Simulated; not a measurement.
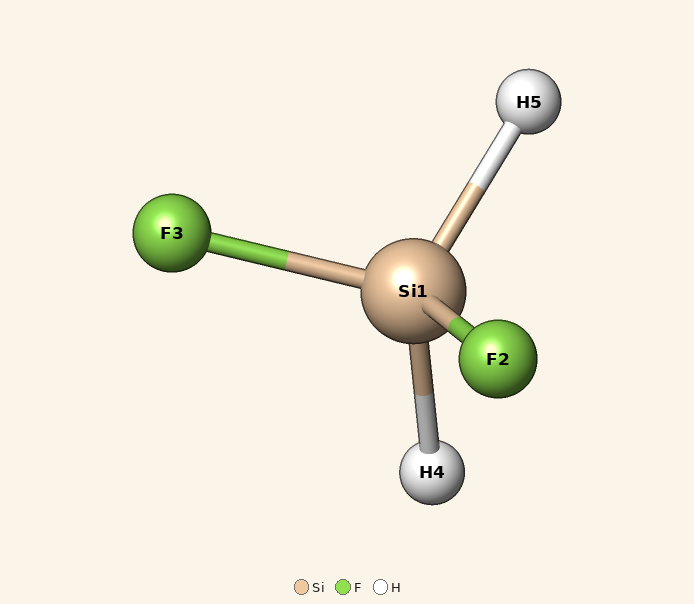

Harmonic vibrations computed with RKS PBE0-D4/def2-TZVP at a stationary point of the same level.

Question: Is this a minimum or a saddle point?

Answer: A minimum: no imaginary frequency, and the lowest mode lies at 317 cm⁻¹.

Question: How many vibrational modes are there, and where do they lie?

Answer: 9 modes: 317, 709, 729, 872, 900, 981, 984, 2283, 2293 cm⁻¹.

Run time: the PBE0-D4/def2-TZVP vibrational analysis behind this (5 atoms in its input) took 14 s of wall time on 4 threads of Arm Neoverse V1. The host was shared, so the time is rough. The program was a development build.
